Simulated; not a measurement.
# SnSb2: one candidate structure

Where does SnSb2 go from the start given, fluorite type (Fm-3m, No. 225)?

Program: an electronic-structure code. Level of theory: DFT PBE, scalar-relativistic, plane waves, PAW. These are calculated values, not measurements.

## (1) The system as given

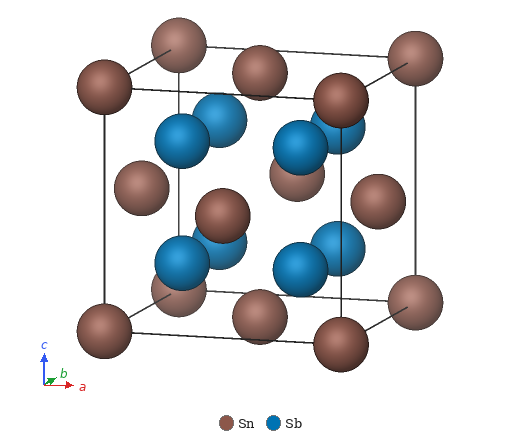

The starting structure, seen slightly off an axis (tin brown, antimony blue). Atoms on the faces are drawn again on the opposite ones. The cell drawn here is the conventional one.

Coordinates:

```
Sn Sb
1.0
     0.00000    3.41618    3.41618
     3.41618    0.00000    3.41618
     3.41618    3.41618    0.00000
Sn Sb
1 2
Direct
  0.00000 0.00000 0.00000
  0.25000 0.25000 0.25000
  0.75000 0.75000 0.75000
```

## (2) Quick check of gap, pressure and forces

The input, input.yaml:

```yaml
crystal:
  lattice:
    - [0.0, 3.4161783533, 3.4161783533]
    - [3.4161783533, 0.0, 3.4161783533]
    - [3.4161783533, 3.4161783533, 0.0]
  atoms:
    - { symbol: Sn, position: [0.0, 0.0, 0.0] }
    - { symbol: Sb, position: [0.25, 0.25, 0.25] }
    - { symbol: Sb, position: [0.75, 0.75, 0.75] }
basis:
  ecutwfc: 420
kpoints:
  mp_grid: { grid: [4, 4, 4] }
hamiltonian:
  xc: pbe
scf:
  occupations: { method: gaussian, width: 0.1 }
  lower_state_search: "off"
output:
  forces: true
  stress: true
  eigenvalues: true
```

Command:

```console
> dft run input.yaml --threads 1 --pin off --max-ram 2560MiB --backend cpu --events-out ev --progress --plain --runs-dir out
```

Log, cut to the lines that bear on the results:

```text
[...]
SCF converged after 7 iterations
Free energy (F): -18991.630214 eV
[...]
E sigma→0 (E₀):  -18991.618710 eV
Entropy (-TS):   -0.023008 eV (-7.669 meV/atom)
Fermi energy:    11.849991 eV
[...]
--- Forces (eV/Å), atoms counted from 1 ---
  atom   1  Sn    -0.00000000     0.00000000    -0.00000000
  atom   2  Sb    -0.00000000    -0.00000000    -0.00000000
  atom   3  Sb    -0.00000000    -0.00000000    -0.00000000
[...]
--- Stress (GPa, compression-positive) ---
       14.529797       0.000000      -0.000000
       -0.000000      14.529797      -0.000000
       -0.000000      -0.000000      14.529797
  P = ⅓ Tr σ = 14.5298 GPa (145.298 kbar)
--- Band table (eV; the first three rows and the last of 8) ---
  k-point 0: bands = ["-17.6042", "-17.6042", "-17.5847", "-17.5847", "-17.5847", "-17.5488", "-17.5488", "-17.5488", "-17.5056", "-17.5056", "-10.0191", "-10.0191", "-10.0191", "-9.9742", "-9.9742", "-1.4285", "4.7578", "8.8584", "9.0650", "9.0650", "9.0650", "10.0950", "10.0950", [...]
[...]
```

Wall time 1.9 s (1 thread of Intel Xeon Platinum 8488C (Sapphire Rapids), shared host); peak memory 0.38 GiB.

Read-out: pressure 14.5 GPa, largest force 0.00 eV/Å, gap on this mesh none (metal). Stress or forces are large, so a loose relaxation on a coarse mesh comes first.

## (3) Rough relaxation on the coarse mesh

Changes to input.yaml since step 2:

```diff
@@ -22 +22,6 @@
   eigenvalues: true
+relax:
+  adjacent_minimum: "off"
+  f_tol: 0.04
+  max_steps: 70
+  cell: { stress_tol: 0.4 }
```

Command:

```console
> dft run input.yaml --threads 1 --pin off --max-ram 2560MiB --backend cpu --events-out ev --progress --plain --runs-dir out
```

Log:

```text
Warning: RAYON_NUM_THREADS=1 ignored (pool sized by the plan → 1); use --threads N
Engine: dft, x86_64-unknown-linux-gnu
Pseudopotentials: kind: paw
Pseudopotential: Sn, paw, valence charge 14, recommended cutoff 420 eV (normal), Sn.paw
Pseudopotential: Sb, paw, valence charge 15, recommended cutoff 420 eV (normal), Sb.paw
Functional definition: PBE
  parameter kappa = 0.804
  parameter beta = 0.06672455060314922
  exchange = pbe_x(kappa = kappa, mu = beta*pi^2/3)
  correlation = pbe_c(beta = beta)
Crystal: 3 atoms, lattice volume = 79.735 Å³
Basis set: ecut = 420 eV, 1471 PW (Γ), exchange–correlation on 72×72×72 points (8 copies of the dense FFT grid, shifted against one another)
Bands: 27, of which v1, the nominal top of the filled ones, is band 22 counted from 1 (21 counted from 0)
Symmetry: 48 space group operations
Space group: Fm-3m (ITA 225), of the structure as read, at distance tolerance 4.3e-5 Å
k-points: 8 of 64
Non-local potential: Sn, projectors of the file, l = 0: 2, l = 1: 2, l = 2: 2, l = 3: 2
Non-local potential: Sb, projectors of the file, l = 0: 2, l = 1: 2, l = 2: 2, l = 3: 2
PAW form: soft (Blöchl's): semilocal exchange-correlation on the pseudo side does not see the compensation charge
PAW one-centre angular grid: Sn, 590 points (default); XC on 64 Gauss nodes
PAW one-centre angular grid: Sb, 590 points (default); XC on 64 Gauss nodes
Initial density: superposition of atomic densities (neutral atoms: chi_scale 0, normalization atom), corrected by the library's trained network
Initial wavefunctions: pseudopotential atomic-orbital guess
Functional: x = pbe(κ = 0.804, μ = 0.2195149727645171), c = pbe(β = 0.06672455060314922)
SCF iter   1: F=—  HF=-18991.631971 eV  |F-HF|=—  |Δ(HF+E_count)|=         —  Δρ=1.66e-3  dr2=1.58e-3  ethr=1.77e-3  ⟨swp⟩=6.1  Hψ=945  notcnv=0
preconditioner: auto → LDOS  [insulator: Δε(μ)=0.166 eV  Ē_g=8.242 eV  σ=0.100 eV  W_gap=0.52  n_scr=14 (ndim 8)  ℏωp=15.6 eV  f_vac=0.027  D(μ)=4.58/eV (n_scr^D=58)  ε∞_Penn≈4.6  β→1.0]
SCF iter   2: F=—  HF=-18991.630686 eV  |F-HF|=—  |Δ(HF+E_count)|=   1.29e-3  Δρ=1.32e-3  dr2=8.53e-4  ethr=3.59e-6  ⟨swp⟩=2.0  Hψ=461  notcnv=0
SCF iter   3: F=—  HF=-18991.630230 eV  |F-HF|=—  |Δ(HF+E_count)|=   4.56e-4  Δρ=2.50e-4  dr2=8.83e-5  ethr=1.94e-6  ⟨swp⟩=2.0  Hψ=391  notcnv=0
SCF iter   4: F=—  HF=-18991.630221 eV  |F-HF|=—  |Δ(HF+E_count)|=   8.59e-6  Δρ=1.26e-4  dr2=2.45e-5  ethr=2.01e-7  ⟨swp⟩=2.0  Hψ=305  notcnv=0
SCF iter   5: F=—  HF=-18991.630215 eV  |F-HF|=—  |Δ(HF+E_count)|=   6.02e-6  Δρ=4.97e-5  dr2=3.53e-6  ethr=5.56e-8  ⟨swp⟩=2.4  Hψ=384  notcnv=0
SCF iter   6: F=—  HF=-18991.630214 eV  |F-HF|=—  |Δ(HF+E_count)|=   1.48e-6  Δρ=1.71e-5  dr2=1.96e-7  ethr=8.02e-9  ⟨swp⟩=2.1  Hψ=331  notcnv=0
SCF iter   7: F=-18991.630214 eV  HF=-18991.630214 eV  |F-HF|=2.11e-8  |Δ(HF+E_count)|=   3.85e-7  Δρ=5.58e-6  dr2=2.52e-8  ethr=2.27e-10  ⟨swp⟩=6.9  Hψ=934  notcnv=0
SCF 1 converged in 7 iterations: F = -18991.630214 eV  dr2 = 2.52e-8
relax step   1: F+E_penalty+E_count = -18991.63021441 eV  Δ(F+E_penalty+E_count) = +0.000e0 eV  max|allowed force component| = 2.467e-17 eV/Å  Δτ_max = 0.0000 Å  P = +14.530 GPa  Ω = 79.735 Å³  (7 SCF iters, dr2 threshold 1.00e-7 eV, accepted)
Crystal: 3 atoms, lattice volume = 91.975 Å³
Basis set: ecut = 420 eV, 1807 PW (Γ), exchange–correlation on 72×72×72 points (8 copies of the dense FFT grid, shifted against one another)
Initial density: handed on by an earlier stage of this run
Initial wavefunctions: those handed on with the density
iter 1 solved again at ethr=1.52e-5 eV; its pass at ethr=3.10e-3 eV (dr2=6.67e-3 eV) is discarded
SCF iter   1: F=—  HF=-18992.249954 eV  |F-HF|=—  |Δ(HF+E_count)|=         —  Δρ=2.15e-3  dr2=6.68e-3  ethr=1.52e-5  ⟨swp⟩=2.0  Hψ=1445  notcnv=0
preconditioner: auto → LDOS  [insulator: Δε(μ)=0.151 eV  Ē_g=7.570 eV  σ=0.100 eV  W_gap=0.50  n_scr=14 (ndim 8)  ℏωp=14.5 eV  f_vac=0.056  D(μ)=4.72/eV (n_scr^D=58)  ε∞_Penn≈4.7  β→1.0]
SCF iter   2: F=—  HF=-18992.249294 eV  |F-HF|=—  |Δ(HF+E_count)|=   6.60e-4  Δρ=7.13e-4  dr2=1.27e-3  ethr=1.52e-5  ⟨swp⟩=1.8  Hψ=224  notcnv=0
SCF iter   3: F=—  HF=-18992.249474 eV  |F-HF|=—  |Δ(HF+E_count)|=   1.80e-4  Δρ=2.95e-4  dr2=1.90e-4  ethr=2.89e-6  ⟨swp⟩=2.1  Hψ=265  notcnv=0
SCF iter   4: F=—  HF=-18992.249647 eV  |F-HF|=—  |Δ(HF+E_count)|=   1.73e-4  Δρ=1.64e-4  dr2=3.14e-5  ethr=4.31e-7  ⟨swp⟩=3.0  Hψ=412  notcnv=0
SCF iter   5: F=—  HF=-18992.249654 eV  |F-HF|=—  |Δ(HF+E_count)|=   6.77e-6  Δρ=5.40e-5  dr2=2.51e-6  ethr=7.14e-8  ⟨swp⟩=2.0  Hψ=395  notcnv=0
SCF iter   6: F=-18992.249660 eV  HF=-18992.249660 eV  |F-HF|=7.87e-8  |Δ(HF+E_count)|=   5.38e-6  Δρ=8.85e-6  dr2=1.11e-7  ethr=6.82e-10  ⟨swp⟩=4.5  Hψ=1078  notcnv=0
SCF 2 converged in 6 iterations: F = -18992.249660 eV  dr2 = 1.11e-7
relax step   2: F+E_penalty+E_count = -18992.24965966 eV  Δ(F+E_penalty+E_count) = -6.194e-1 eV  max|allowed force component| = 7.710e-17 eV/Å  Δτ_max = 0.0000 Å  P = +3.132 GPa  Ω = 91.975 Å³  energy of the carried Pulay correction = -3.038e-3 eV  (6 SCF iters, dr2 threshold 3.00e-7 eV, accepted)
Crystal: 3 atoms, lattice volume = 96.018 Å³
Basis set: ecut = 420 eV, 1893 PW (Γ), exchange–correlation on 72×72×72 points (8 copies of the dense FFT grid, shifted against one another)
iter 1 solved again at ethr=1.48e-6 eV; its pass at ethr=3.10e-3 eV (dr2=6.51e-4 eV) is discarded
SCF iter   1: F=—  HF=-18992.297561 eV  |F-HF|=—  |Δ(HF+E_count)|=         —  Δρ=5.76e-4  dr2=5.80e-4  ethr=1.48e-6  ⟨swp⟩=3.1  Hψ=1357  notcnv=0
preconditioner: auto → LDOS  [insulator: Δε(μ)=0.158 eV  Ē_g=7.380 eV  σ=0.100 eV  W_gap=0.51  n_scr=14 (ndim 8)  ℏωp=14.2 eV  f_vac=0.056  D(μ)=4.63/eV (n_scr^D=50)  ε∞_Penn≈4.7  β→1.0]
SCF iter   2: F=—  HF=-18992.297489 eV  |F-HF|=—  |Δ(HF+E_count)|=   7.18e-5  Δρ=2.04e-4  dr2=1.23e-4  ethr=1.32e-6  ⟨swp⟩=1.5  Hψ=220  notcnv=0
SCF iter   3: F=—  HF=-18992.297498 eV  |F-HF|=—  |Δ(HF+E_count)|=   8.27e-6  Δρ=8.04e-5  dr2=1.70e-5  ethr=2.81e-7  ⟨swp⟩=2.0  Hψ=251  notcnv=0
SCF iter   4: F=—  HF=-18992.297507 eV  |F-HF|=—  |Δ(HF+E_count)|=   9.74e-6  Δρ=3.42e-5  dr2=1.20e-6  ethr=3.86e-8  ⟨swp⟩=2.0  Hψ=274  notcnv=0
SCF iter   5: F=-18992.297508 eV  HF=-18992.297508 eV  |F-HF|=9.53e-8  |Δ(HF+E_count)|=   5.59e-7  Δρ=1.45e-5  dr2=1.59e-7  ethr=6.82e-10  ⟨swp⟩=7.2  Hψ=1042  notcnv=0
SCF 3 converged in 5 iterations: F = -18992.297508 eV  dr2 = 1.59e-7
relax step   3: F+E_penalty+E_count = -18992.29750791 eV  Δ(F+E_penalty+E_count) = -4.785e-2 eV  max|allowed force component| = 1.758e-16 eV/Å  Δτ_max = 0.0000 Å  P = +0.817 GPa  Ω = 96.018 Å³  energy of the carried Pulay correction = -3.950e-3 eV  (5 SCF iters, dr2 threshold 3.00e-7 eV, accepted)
Crystal: 3 atoms, lattice volume = 97.531 Å³
Basis set: ecut = 420 eV, 1917 PW (Γ), exchange–correlation on 72×72×72 points (8 copies of the dense FFT grid, shifted against one another)
iter 1 solved again at ethr=2.22e-7 eV; its pass at ethr=3.10e-3 eV (dr2=9.78e-5 eV) is discarded
SCF iter   1: F=—  HF=-18992.301335 eV  |F-HF|=—  |Δ(HF+E_count)|=         —  Δρ=2.00e-4  dr2=7.66e-5  ethr=2.22e-7  ⟨swp⟩=2.5  Hψ=1296  notcnv=0
preconditioner: auto → LDOS  [insulator: Δε(μ)=0.162 eV  Ē_g=7.312 eV  σ=0.100 eV  W_gap=0.51  n_scr=14 (ndim 8)  ℏωp=14.1 eV  f_vac=0.056  D(μ)=4.59/eV (n_scr^D=50)  ε∞_Penn≈4.7  β→1.0]
SCF iter   2: F=—  HF=-18992.301328 eV  |F-HF|=—  |Δ(HF+E_count)|=   7.10e-6  Δρ=7.46e-5  dr2=1.78e-5  ethr=1.74e-7  ⟨swp⟩=1.4  Hψ=219  notcnv=0
SCF iter   3: F=—  HF=-18992.301327 eV  |F-HF|=—  |Δ(HF+E_count)|=   1.94e-7  Δρ=3.00e-5  dr2=2.14e-6  ethr=4.05e-8  ⟨swp⟩=2.0  Hψ=255  notcnv=0
SCF iter   4: F=-18992.301329 eV  HF=-18992.301329 eV  |F-HF|=5.78e-8  |Δ(HF+E_count)|=   1.23e-6  Δρ=1.26e-5  dr2=2.01e-7  ethr=6.82e-10  ⟨swp⟩=4.0  Hψ=935  notcnv=0
SCF 4 converged in 4 iterations: F = -18992.301329 eV  dr2 = 2.01e-7
relax step   4: F+E_penalty+E_count = -18992.30132859 eV  Δ(F+E_penalty+E_count) = -3.821e-3 eV  max|allowed force component| = 1.280e-16 eV/Å  Δτ_max = 0.0000 Å  P = +0.072 GPa  Ω = 97.531 Å³  energy of the carried Pulay correction = -4.280e-3 eV  (4 SCF iters, dr2 threshold 3.00e-7 eV, accepted)
Initial wavefunctions: pseudopotential atomic-orbital guess (no wavefunctions were taken with the density)
iter 1 solved again at ethr=3.75e-7 eV; its pass at ethr=3.10e-3 eV (dr2=1.65e-4 eV) is discarded
SCF iter   1: F=—  HF=-18992.305495 eV  |F-HF|=—  |Δ(HF+E_count)|=         —  Δρ=1.14e-4  dr2=1.83e-6  ethr=3.75e-7  ⟨swp⟩=3.0  Hψ=1452  notcnv=0
preconditioner: auto → LDOS  [insulator: Δε(μ)=0.162 eV  Ē_g=7.312 eV  σ=0.100 eV  W_gap=0.52  n_scr=14 (ndim 8)  ℏωp=14.1 eV  f_vac=0.056  D(μ)=4.58/eV (n_scr^D=50)  ε∞_Penn≈4.7  β→1.0]
SCF iter   2: F=—  HF=-18992.305516 eV  |F-HF|=—  |Δ(HF+E_count)|=   2.07e-5  Δρ=3.96e-5  dr2=9.25e-7  ethr=4.15e-9  ⟨swp⟩=2.1  Hψ=403  notcnv=0
SCF iter   3: F=—  HF=-18992.305515 eV  |F-HF|=—  |Δ(HF+E_count)|=   5.55e-7  Δρ=8.01e-6  dr2=4.59e-8  ethr=2.10e-9  ⟨swp⟩=2.0  Hψ=310  notcnv=0
SCF iter   4: F=—  HF=-18992.305515 eV  |F-HF|=—  |Δ(HF+E_count)|=   4.16e-8  Δρ=1.81e-6  dr2=6.89e-9  ethr=1.04e-10  ⟨swp⟩=2.0  Hψ=315  notcnv=0
SCF iter   5: F=-18992.305515 eV  HF=-18992.305515 eV  |F-HF|=2.33e-10  |Δ(HF+E_count)|=   5.57e-9  Δρ=7.57e-7  dr2=9.07e-10  ethr=4.36e-12  ⟨swp⟩=5.2  Hψ=772  notcnv=0
SCF 5 converged in 5 iterations: F = -18992.305515 eV  dr2 = 9.07e-10
relax step   5: F+E_penalty+E_count = -18992.30551540 eV  Δ(F+E_penalty+E_count) = -4.187e-3 eV  max|allowed force component| = 1.018e-16 eV/Å  Δτ_max = 0.0000 Å  P = +0.109 GPa  Ω = 97.531 Å³  stress off target by 1.09e-1 GPa  SCF on the basis re-selected at this cell (its energy is not comparable with the rows above)  (5 SCF iters)
basis re-selected at this cell: Δ(F+E_penalty+E_count) = -4.187e-3 eV, ΔP = +0.037 GPa vs the last step (what re-selecting the basis moved, of the pressure what is left beyond the Pulay correction that the steps carried, after the strain that the cell walked since its last selection, with what the two solves' SCF thresholds leave and, on support functions, any second-order correction that the steps lacked; it is no measure of the basis error at this ecutwfc). This SCF's stress stands 1.09e-1 GPa from its target on what of the cell is left free (relax.cell.stress_tol is 4.00e-1 GPa) and its largest allowed force component is 1.02e-16 eV/Å (relax.f_tol is 4.00e-2 eV/Å): within both
SCF converged after 5 iterations
Free energy (F): -18992.305515 eV
Harris-Foulkes:  -18992.305515 eV  (|F-HF|=2.33e-10)
Internal energy: -18992.282611 eV  (E = F + TS)
E sigma→0 (E₀):  -18992.294063 eV
Entropy (-TS):   -0.022904 eV (-7.635 meV/atom)
Fermi energy:    8.874194 eV
--- Per-component energies (eV) ---
  E_band       = -482.355418
  E_kinetic    = 597.670466
  E_local      = -4400.197265  (includes V_loc(G=0)·N_el)
  E_nonlocal   = 690.075535
  E_hartree    = 2127.854096
  E_xc         = -658.688913
  E_vxc        = -287.228152  (∫ρ·V_xc dr)
  E_paw        = -13283.640750  (= ΣΔE_a)
  E_vpaw       = -1338.386084  (= ΣTr[D̂ρ^β])
  E_aug_tail   = -0.000003  (compensation charges beyond the density's cutoff)
  E_ewald      = -4065.355778
  E_smearing   = -0.022904  (= −TS)
  E_closure    = -0.000000  (closes the sum)
  Σ components = -18992.305515   (vs F -18992.305515, Δ=0.00e0)
--- Forces (eV/Å), atoms counted from 1 ---
  atom   1  Sn     0.00000000    -0.00000000    -0.00000000
  atom   2  Sb     0.00000000     0.00000000     0.00000000
  atom   3  Sb    -0.00000000    -0.00000000    -0.00000000
  max |Σ_I F_I| component: 4.63e-17 eV/Å
--- Stress (GPa, compression-positive) ---
        0.109051      -0.000000      -0.000000
       -0.000000       0.109051      -0.000000
       -0.000000      -0.000000       0.109051
  P = ⅓ Tr σ = 0.1091 GPa (1.091 kbar)
--- Band table (eV; the first three rows and the last of 8) ---
  k-point 0: bands = ["-20.4372", "-20.4372", "-20.4301", "-20.4301", "-20.4301", "-20.4146", "-20.4146", "-20.4146", "-20.3921", "-20.3921", "-12.7629", "-12.7629", "-12.7629", "-12.7437", "-12.7437", "-2.9068", "1.4058", "4.9255", "6.6170", "6.6170", "6.6170", "7.5213", "7.5213", "7.5213", "10.7516", "10.7516", "10.7516"]
  k-point 1: bands = ["-20.4306", "-20.4306", "-20.4281", "-20.4277", "-20.4277", "-20.4168", "-20.4168", "-20.4165", "-20.3987", "-20.3987", "-12.7639", "-12.7617", "-12.7617", "-12.7438", "-12.7438", "-2.4362", "0.6803", "3.5026", "6.1860", "6.1860", "6.6369", "7.6539", "7.6539", "9.7243", "11.0072", "11.0072", "11.4734"]
  k-point 2: bands = ["-20.4232", "-20.4223", "-20.4223", "-20.4220", "-20.4220", "-20.4213", "-20.4147", "-20.4147", "-20.4146", "-20.4146", "-12.7649", "-12.7607", "-12.7607", "-12.7438", "-12.7438", "-1.3159", "-0.7984", "2.8201", "5.9655", "5.9655", "6.9761", "7.4204", "7.4204", "10.5166", "12.3108", "12.3108", "13.3463"]
  k-point 7: bands = ["-20.4273", "-20.4270", "-20.4270", "-20.4261", "-20.4219", "-20.4219", "-20.4183", "-20.4171", "-20.4022", "-20.4022", "-12.7633", "-12.7633", "-12.7585", "-12.7445", "-12.7437", "-0.5273", "-0.5273", "0.8096", "4.1599", "6.7479", "6.7479", "8.4200", "10.7536", "10.8580", "10.9383", "12.9097", "12.9097"]
--- Relaxed structure (4 steps of the walk, 4 accepted, 1 SCFs on fresh bases) ---
  F+E_penalty+E_count = -18992.30551540 eV   max|allowed force component| = 1.018e-16 eV/Å   (the final SCF, on the basis selected at the relaxed cell)
  cell:  # Å, volume = 97.5310 Å³
    - [-1.885287652171368e-33, 3.6534591374321654, 3.6534591374321654]
    - [3.6534591374321654, -3.821529024671692e-33, 3.6534591374321654]
    - [3.6534591374321654, 3.6534591374321654, -1.7324264911845e-33]
  atoms:
    - { symbol: Sn, position: [1.9955750547577323e-33, -2.407046946374507e-33, -8.757235685699773e-34] }
    - { symbol: Sb, position: [0.25, 0.25, 0.25] }
    - { symbol: Sb, position: [0.75, 0.75, 0.75] }
```

Wall time 8.5 s (1 thread of Intel Xeon Platinum 8488C (Sapphire Rapids), shared host); peak memory 0.4 GiB.

Relaxation path:

| step | E - E(step 1) (eV/cell) | largest force component (eV/Å) | pressure (GPa) | volume (Å³) |
| --- | --- | --- | --- | --- |
| 1 | 0.0000 | 0.0000 | 14.53 | 79.74 |
| 2 | -0.6194 | 0.0000 | 3.13 | 91.97 |
| 3 | -0.6673 | 0.0000 | 0.82 | 96.02 |
| 4 | -0.6711 | 0.0000 | 0.07 | 97.53 |
| 5 | -0.6753 | 0.0000 | 0.11 | 97.53 |

Step 1 is the start. Step 5 repeats the geometry before it on a plane-wave basis chosen anew for that cell, so its energy need not be comparable with the rows above.

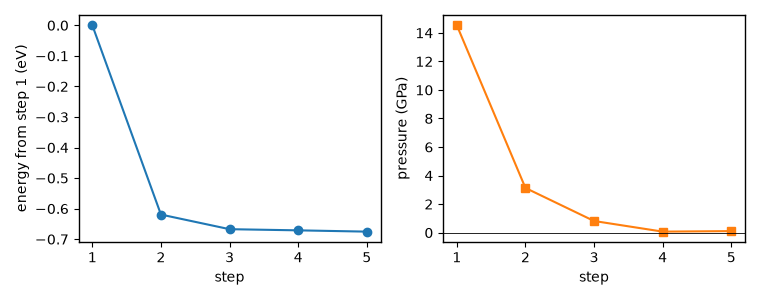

Energy and pressure along the relaxation.

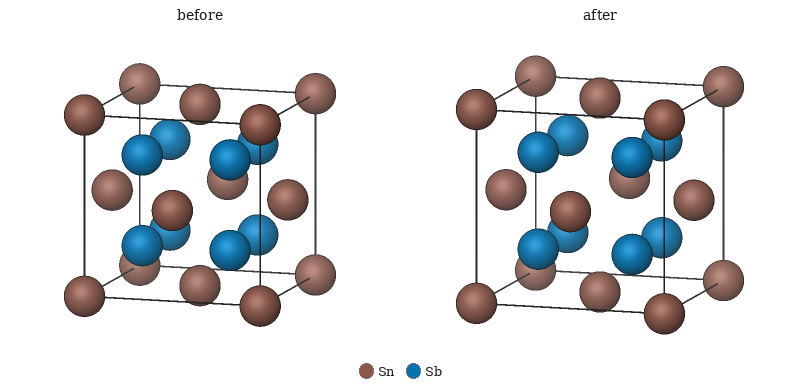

The structure before (left) and after (right) the relaxation, drawn at the same scale.

Lengths and angles in the start's conventional setting:

|  | before | after | change |
| --- | --- | --- | --- |
| a (Å) | 6.832 | 7.307 | +6.9 % |
| b (Å) | 6.832 | 7.307 | +6.9 % |
| c (Å) | 6.832 | 7.307 | +6.9 % |
| volume (Å³/atom) | 26.58 | 32.51 | +22.3 % |
| shortest distance (Å) | 2.958 | 3.164 | +6.9 % |
| space group (0.01 Å) | Fm-3m | Fm-3m | same |

Forces and stress were held to the start's 48 operations: a distortion of lower symmetry was not tested.

(Part 1 of 3 ends here.)
